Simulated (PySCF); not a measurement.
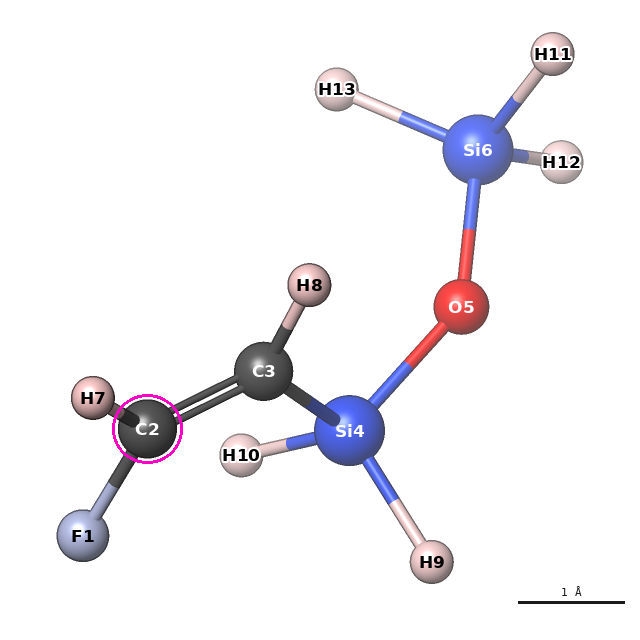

Orthographic view. Depth is shown by fading: the farther an atom, the more it takes the colour of the background. The computed structure is the end point of a PBE0-D3(BJ)/def2-SVP optimisation. No frequency run is at hand to confirm it as a minimum.

### Name the neighbours of the circled atom.

The circled atom is C2; it is bonded to F1, C3, H7.

### Which atom is farthest from the viewer?

H12, 2.7 Å behind the mean position.

### Of C3 and Si4, which is nearer the viewer?

C3; the bond to Si4 points away from the viewer, so it looks shorter than its 1.87 Å.

### What is the shortest path along bonds from the circled atom to H12?

C2–C3–Si4–O5–Si6–H12, 5 bonds; through space the two are 6.51 Å apart.

Cost: the PBE0-D3(BJ)/def2-SVP geometry optimisation behind this (13 atoms in its input) took 1.7 min on one thread of Arm Neoverse V1, with a peak memory of 0.52 GiB. The host was shared, so the time is rough.
